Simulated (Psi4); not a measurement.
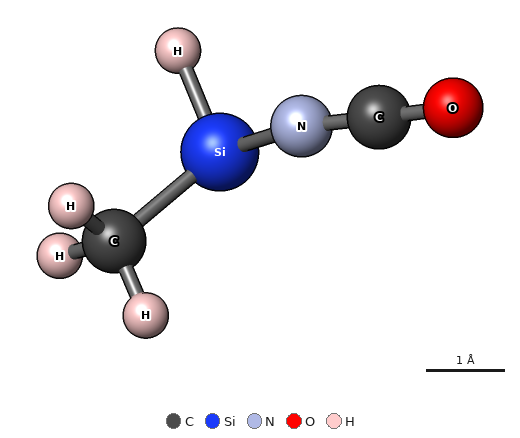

Fig. 1: The input geometry (ball-and-stick view, seen at a tilt).

## Property calculation, with input and output: C$_{2}$H$_{4}$NOSi

The run: property calculation of C$_{2}$H$_{4}$NOSi, multiplicity 2, SMILES C[SiH]N=C=O. Method and program: PBE0/def2-SVP, UKS (Psi4 1.11).

The geometry comes from this level: PBE0-D4/def2-TZVP.

**Input (run.py)**
```python
import psi4

psi4.set_memory('1600 MB')
psi4.set_num_threads(1)
psi4.core.set_output_file('run.log', False)

m = psi4.geometry("""
0 2
C     -0.43614879     1.76972852     2.33059923
Si    -0.03609377     1.35550055    -1.14687479
N      0.27778974    -1.79750749    -1.82660927
C     -0.05234541    -3.82159314    -2.76977158
O     -0.32900132    -5.82243516    -3.64887217
H      1.18107883     0.96489416     3.33612250
H     -2.15069730     0.83639278     2.99634974
H     -0.56351633     3.77680663     2.79566083
H      2.27617512     2.65071884    -2.09854086
units au
symmetry c1
""")

psi4.set_options({
    'reference': 'uks',
    'puream': True,
    'scf_type': 'pk',
    'dft_radial_points': 150,
    'dft_spherical_points': 974,
    'maxiter': 100,
})

e_tot, wfn = psi4.energy('pbe0/def2-SVP', molecule=m, return_wfn=True)
psi4.oeprop(wfn, 'DIPOLE', 'QUADRUPOLE', 'MULLIKEN_CHARGES', 'LOWDIN_CHARGES')
print(f'pbe0/def2-SVP energy: {e_tot:.10f} Eh')
```

Run on 1 thread of Intel Xeon (Sapphire Rapids), 16 GiB of memory available, shared host.

Launch command:
```bash
python run.py
```

**The program's output**
```
=> Loading Basis Set <=

    Name: DEF2-SVP
    Role: ORBITAL
    Keyword: BASIS

         ---------------------------------------------------------
                                   SCF
                              UKS Reference
                        1 Threads,   1525 MiB Core
         ---------------------------------------------------------

  ==> Geometry <==

    Molecular point group: c1
    Full point group: C1

    Geometry (in Bohr), charge = 0, multiplicity = 2:

       Center              X                  Y                   Z               Mass
    ------------   -----------------  -----------------  -----------------  -----------------
         C           -0.349000364408     2.894140474967     3.658561914658    12.000000000000
         SI           0.051054655592     2.479912504967     0.181087894658    27.976926534650
         N            0.364938165592    -0.673095535033    -0.498646585342    14.003074004430
         C            0.034803015592    -2.697181185033    -1.441808895342    12.000000000000
         O           -0.241852894408    -4.698023205033    -2.320909485342    15.994914619570
         H            1.268227255592     2.089306114967     4.664085184658     1.007825032230
         H           -2.063548874408     1.960804734967     4.324312424658     1.007825032230
         H           -0.476367904408     4.901218584967     4.123623514658     1.007825032230
         H            2.363323545592     3.775130794967    -0.770578175342     1.007825032230

  Running in c1 symmetry.

  Rotational constants: A =      0.54254  B =      0.05916  C =      0.05447 [cm^-1]
  Rotational constants: A =  16264.94459  B =   1773.48555  C =   1633.10888 [MHz]
  Nuclear repulsion =  190.777430640056366

  Charge       = 0
  Multiplicity = 2
  Electrons    = 45
  Nalpha       = 23
  Nbeta        = 22

  ==> Algorithm <==

  SCF Algorithm Type is PK.
  DIIS enabled.
  MOM disabled.
  Fractional occupation disabled.
  Guess Type is SAD.
  Energy threshold   = 1.00e-06
  Density threshold  = 1.00e-06
  Integral threshold = 1.00e-12

  ==> Primary Basis <==

  Basis Set: DEF2-SVP
    Blend: DEF2-SVP
    Number of shells: 44
    Number of basis functions: 94
    Number of Cartesian functions: 99
    Spherical Harmonics?: true
    Max angular momentum: 2

  ==> DFT Potential <==

   => LibXC <=

    Version 7.1.2

   => Composite Functional: PBE0 <=

    PBE0 Hyb-GGA Exchange-Correlation Functional

    Deriv               =              1
    GGA                 =           TRUE
    Meta                =          FALSE

    Exchange Hybrid     =           TRUE
    MP2 Hybrid          =          FALSE

   => Exchange Functionals <=

    0.7500   Perdew, Burke & Ernzerhof

   => Exact (HF) Exchange <=

    0.2500               HF

   => Correlation Functionals <=

    1.0000   Perdew, Burke & Ernzerhof

   => LibXC Density Thresholds  <==

    XC_HYB_GGA_XC_PBEH:  1.00E-15

   => Molecular Quadrature <=

    Radial Scheme          =       TREUTLER
    Pruning Scheme         =           NONE
    Nuclear Scheme         =       TREUTLER

    Blocking Scheme        =         OCTREE
    BS radius alpha        =              1
    Pruning alpha          =              1
    Radial Points          =            150
    Spherical Points       =            974
    Total Points           =        1240916
    Total Blocks           =           8220
    Max Points             =            256
    Max Functions          =             91
    Weights Tolerance      =       1.00E-15

  ==> Integral Setup <==

  Using in-core PK algorithm.
   Calculation information:
      Number of atoms:                   9
      Number of AO shells:              44
      Number of primitives:             86
      Number of atomic orbitals:        99
      Number of basis functions:        94

      Integral cutoff                 1.00e-12
      Number of threads:                 1

  Performing in-core PK
  Using 19940690 doubles for integral storage.
  We computed 401104 shell quartets total.
  Whereas there are 490545 unique shell quartets.

  ==> DiskJK: Disk-Based J/K Matrices <==

    J tasked:                  Yes
    K tasked:                  Yes
    wK tasked:                  No
    Memory [MiB]:              595
    Schwarz Cutoff:          1E-12

  Cached 20.0% of DFT collocation blocks in 0.466 [GiB].

  Minimum eigenvalue in the overlap matrix is 3.0765142271E-03.
  Reciprocal condition number of the overlap matrix is 5.8667862263E-04.
    Using symmetric orthogonalization.

  ==> Pre-Iterations <==

  SCF Guess: Superposition of Atomic Densities via on-the-fly atomic UHF (no occupation information).

   -------------------------
    Irrep   Nso     Nmo
   -------------------------
     A         94      94
   -------------------------
    Total      94      94
   -------------------------

  ==> Iterations <==

                        Total Energy        Delta E     RMS |[F,P]|

   @UKS iter SAD:  -496.88527915550446   -4.96885e+02   0.00000e+00
   @UKS iter   1:  -497.16148529822311   -2.76206e-01   8.88689e-03 ADIIS/DIIS
   @UKS iter   2:  -496.98788710341580    1.73598e-01   1.07380e-02 ADIIS/DIIS
   @UKS iter   3:  -497.47687299171707   -4.88986e-01   1.56455e-03 ADIIS/DIIS
   @UKS iter   4:  -497.48427375763475   -7.40077e-03   8.09408e-04 ADIIS/DIIS
   @UKS iter   5:  -497.48648945750597   -2.21570e-03   3.46890e-04 ADIIS/DIIS
   @UKS iter   6:  -497.48691356237998   -4.24105e-04   6.97333e-05 DIIS
   @UKS iter   7:  -497.48693580143600   -2.22391e-05   1.40520e-05 DIIS
   @UKS iter   8:  -497.48693708552912   -1.28409e-06   5.60349e-06 DIIS
   @UKS iter   9:  -497.48693731288074   -2.27352e-07   1.61213e-06 DIIS
   @UKS iter  10:  -497.48693733770187   -2.48211e-08   3.93677e-07 DIIS
  Energy and wave function converged.

  ==> Post-Iterations <==

   Electrons on quadrature grid:
      Nalpha   =   23.0000000027 ; deviation = 2.680e-09
      Nbeta    =   21.9999999988 ; deviation = -1.238e-09
      Ntotal   =   45.0000000014 ; deviation = 1.442e-09

   @Spin Contamination Metric:   1.977986663E-03
   @S^2 Expected:                7.500000000E-01
   @S^2 Observed:                7.519779867E-01
   @S   Expected:                5.000000000E-01
   @S   Observed:                5.000000000E-01

    Orbital Energies [Eh]
    ---------------------

    Alpha Occupied:

       1A    -66.273044     2A    -19.255838     3A    -14.408593
       4A    -10.371292     5A    -10.236437     6A     -5.362867
       7A     -3.703356     8A     -3.700048     9A     -3.697214
      10A     -1.124455    11A     -0.955696    12A     -0.734024
      13A     -0.627107    14A     -0.517057    15A     -0.486493
      16A     -0.484352    17A     -0.459159    18A     -0.436502
      19A     -0.421650    20A     -0.371620    21A     -0.343314
      22A     -0.310634    23A     -0.218252

    Alpha Virtual:

      24A      0.028122    25A      0.038774    26A      0.057276
      27A      0.082022    28A      0.107782    29A      0.122540
      30A      0.135864    31A      0.143278    32A      0.152860
      33A      0.216570    34A      0.334184    35A      0.356166
      36A      0.388338    37A      0.394352    38A      0.401038
      39A      0.461140    40A      0.468689    41A      0.485683
      42A      0.540728    43A      0.549825    44A      0.592983
      45A      0.607549    46A      0.621282    47A      0.627119
      48A      0.672960    49A      0.677750    50A      0.688471
      51A      0.779066    52A      0.833504    53A      0.891457
      54A      0.914001    55A      0.921392    56A      0.942159
      57A      1.041751    58A      1.124075    59A      1.134169
      60A      1.150631    61A      1.236621    62A      1.242347
      63A      1.301218    64A      1.526090    65A      1.540404
      66A      1.549415    67A      1.551042    68A      1.588626
      69A      1.605744    70A      1.658251    71A      1.682505
      72A      1.750727    73A      1.772122    74A      1.858665
      75A      1.963510    76A      1.965713    77A      2.085892
      78A      2.204351    79A      2.225226    80A      2.267095
      81A      2.433662    82A      2.441224    83A      2.565867
      84A      2.605739    85A      2.658468    86A      2.659246
      87A      2.702687    88A      2.779957    89A      2.919897
      90A      2.932031    91A      3.374092    92A      3.437865
      93A      3.470803    94A      3.828604

    Beta Occupied:

       1A    -66.269747     2A    -19.254638     3A    -14.408048
       4A    -10.370585     5A    -10.235545     6A     -5.358345
       7A     -3.697760     8A     -3.694672     9A     -3.692516
      10A     -1.122431    11A     -0.952406    12A     -0.729606
      13A     -0.619885    14A     -0.514710    15A     -0.483397
      16A     -0.479402    17A     -0.449091    18A     -0.430386
      19A     -0.416650    20A     -0.365833    21A     -0.330850
      22A     -0.307918

    Beta Virtual:

      23A     -0.085284    24A      0.039375    25A      0.055541
      26A      0.066163    27A      0.087831    28A      0.118106
      29A      0.127954    30A      0.141702    31A      0.158117
      32A      0.161213    33A      0.227979    34A      0.343078
      35A      0.367698    36A      0.402908    37A      0.414040
      38A      0.418028    39A      0.464610    40A      0.473306
      41A      0.501184    42A      0.557372    43A      0.561254
      44A      0.607876    45A      0.624674    46A      0.632608
      47A      0.649252    48A      0.675072    49A      0.679224
      50A      0.696690    51A      0.784480    52A      0.839118
      53A      0.899655    54A      0.918276    55A      0.927989
      56A      0.945635    57A      1.044023    58A      1.130409
      59A      1.135050    60A      1.153233    61A      1.239959
      62A      1.247013    63A      1.304965    64A      1.527417
      65A      1.544312    66A      1.552744    67A      1.554445
      68A      1.598096    69A      1.607196    70A      1.663751
      71A      1.686469    72A      1.752907    73A      1.773754
      74A      1.861776    75A      1.965718    76A      1.969604
      77A      2.094014    78A      2.205932    79A      2.227496
      80A      2.270689    81A      2.435307    82A      2.443742
      83A      2.566845    84A      2.609063    85A      2.662030
      86A      2.662875    87A      2.704771    88A      2.782011
      89A      2.922232    90A      2.933110    91A      3.375899
      92A      3.438567    93A      3.474035    94A      3.829912

    Final Occupation by Irrep:
              A
    DOCC [    22 ]
    SOCC [     1 ]
    NA   [    23 ]
    NB   [    22 ]

  @UKS Final Energy:  -497.48693733770187

   => Energetics <=

    Nuclear Repulsion Energy =            190.7774306400563660
    One-Electron Energy =               -1061.7725918585638283
    Two-Electron Energy =                 410.1515420034695580
    DFT Exchange-Correlation Energy =     -36.6433181226639064
    Empirical Dispersion Energy =           0.0000000000000000
    VV10 Nonlocal Energy =                  0.0000000000000000
    Total Energy =                       -497.4869373377018746

  UHF NO Occupations:
  HONO-2 :   21  A 1.9998834
  HONO-1 :   22  A 1.9992873
  HONO-0 :   23  A 1.0000000
  LUNO+0 :   24  A 0.0007127
  LUNO+1 :   25  A 0.0001166
  LUNO+2 :   26  A 0.0000845
  LUNO+3 :   27  A 0.0000368

Computation Completed

Properties will be evaluated at   0.000000,   0.000000,   0.000000 [a0]

Properties computed using the SCF density matrix

 Multipole Moments:

 ------------------------------------------------------------------------------------
     Multipole            Electronic (a.u.)      Nuclear  (a.u.)        Total (a.u.)
 ------------------------------------------------------------------------------------

 L = 1.  Multiply by 2.5417464519 to convert [e a0] to [Debye]
 Dipole X            :         -0.5975096            0.5409591           -0.0565505
 Dipole Y            :         -5.5450507            6.3311367            0.7860859
 Dipole Z            :         -5.5508739            6.1193896            0.5685157
 Magnitude           :                                                    0.9717711

 ------------------------------------------------------------------------------------

	total time  =         53 seconds =       0.88 minutes

Properties will be evaluated at   0.000000,   0.000000,   0.000000 [a0]
OEProp: No title given, name of density matrix used for the following properties is 'SCF alpha density'

 Multipole Moments:

 ------------------------------------------------------------------------------------
     Multipole            Electronic (a.u.)      Nuclear  (a.u.)        Total (a.u.)
 ------------------------------------------------------------------------------------

 L = 1.  Multiply by 2.5417464519 to convert [e a0] to [Debye]
 Dipole X            :         -0.5975096            0.5409591           -0.0565505
 Dipole Y            :         -5.5450507            6.3311367            0.7860859
 Dipole Z            :         -5.5508739            6.1193896            0.5685157
 Magnitude           :                                                    0.9717711

 L = 2.  Multiply by 1.3450342976 to convert [e a0^2] to [Debye ang]
 Quadrupole XX       :        -40.7837199           13.8536276          -26.9300923
 Quadrupole XY       :         -8.0911513            7.7099455           -0.3812058
 Quadrupole XZ       :         11.1834915          -11.4097514           -0.2262599
 Quadrupole YY       :       -436.2242060          406.2308279          -29.9933781
 Quadrupole YZ       :       -219.0561497          218.2549528           -0.8011969
 Quadrupole ZZ       :       -222.8121913          196.1273644          -26.6848269
 Traceless XX        :        192.4896525         -191.5503123            0.9393402
 Traceless YY        :       -202.9508336          200.8268879           -2.1239457
 Traceless ZZ        :         10.4611811           -9.2765756            1.1846055

 ------------------------------------------------------------------------------------
  Mulliken Charges: (a.u.)
   Center  Symbol    Alpha    Beta     Spin     Total
       1     C     3.18194  3.16936  0.01258 -0.35130
       2    SI     7.21703  6.35046  0.86657  0.43251
       3     N     3.63924  3.64304 -0.00381 -0.28228
       4     C     2.93098  2.89971  0.03128  0.16931
       5     O     4.09922  4.06098  0.03824 -0.16020
       6     H     0.46571  0.44188  0.02383  0.09241
       7     H     0.45596  0.45719 -0.00123  0.08685
       8     H     0.45767  0.45980 -0.00213  0.08253
       9     H     0.55225  0.51757  0.03468 -0.06982

   Total alpha = 23.00000, Total beta = 22.00000, Total charge = -0.00000

  Lowdin Charges: (a.u.)
   Center  Symbol    Alpha    Beta     Spin     Total
       1     C     3.14908  3.11877  0.03031 -0.26784
       2    SI     7.19570  6.37382  0.82188  0.43048
       3     N     3.62772  3.61444  0.01328 -0.24216
       4     C     2.95743  2.91978  0.03765  0.12280
       5     O     4.06492  4.02735  0.03757 -0.09227
       6     H     0.48727  0.46424  0.02303  0.04848
       7     H     0.47797  0.47578  0.00218  0.04625
       8     H     0.47696  0.47690  0.00006  0.04613
       9     H     0.56295  0.52892  0.03403 -0.09187

  Total alpha = 23.00000, Total beta = 22.00000, Total charge = -0.00000
```

**Standard output**
```
pbe0/def2-SVP energy: -497.4869373377 Eh
```

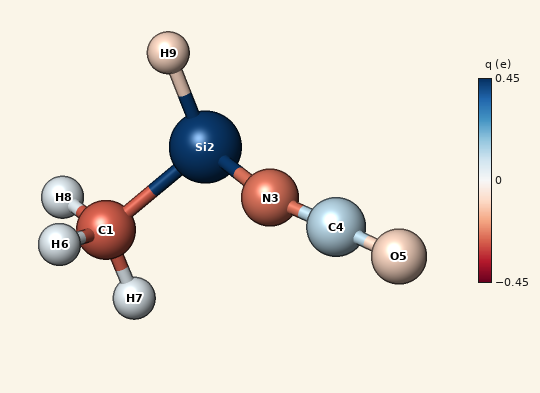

Fig. 2: Löwdin charges, as the colour of each atom (ball-and-stick view, seen at a tilt; atoms are numbered from 1 in the order of the input). By element: C −0.27 to +0.12, Si +0.43, N −0.24, O −0.09 and H −0.09 to +0.05 e.

**Key numbers**

| quantity | value |
| --- | --- |
| outcome | converged |
| total energy | −497.486937 hartree |
| basis functions | 94 |
| ⟨S²⟩ | 0.752 |
| dipole moment | 2.47 D |
| wall time | 54 s |
| peak memory | 0.95 GiB |
